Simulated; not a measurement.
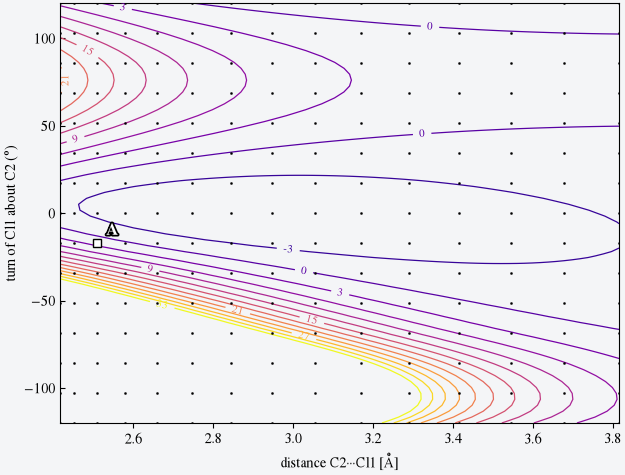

The pair Cl···CO, charge −1. 
- The turn is about an axis along (−0.04, −1.00, 0.00) in the frame of the relaxed pair, normal to the line between the partners.
- The first coordinate is: distance C2···Cl1; the second: turn of Cl1 about C2.
- The scan uses a 15 × 15 grid.
- Points are written as (first, second).
- All energies are given in kcal/mol relative to the ion and the molecule far apart, frozen as in the relaxed pair, each in its own basis (no counterpoise correction).
- Theory: RKS PBE0-D4/def2-TZVPD.

In the figure: contour lines labelled in kcal/mol (none above 33), dots at the grid points, the point A. Between grid points the surface is interpolated.

### Is A at rest? If not, where is it pushed?

A, at (2.508 Å, −17.1°), is not a stationary point. The computed force is 26 kcal/mol for each Å towards larger values of distance C2···Cl1 and 0.6 kcal/mol for each degree towards larger values of turn of Cl1 about C2.

Cost: the run behind this (3 atoms in its input) took 19 min (wall time) on one thread of Arm Neoverse N1. Command: `dft run input.yaml --threads 1 --pin off --max-ram 2560MiB --backend cpu --events-out ev --progress --plain --runs-dir out`. The host was shared, so the time is rough. The program was a development build.
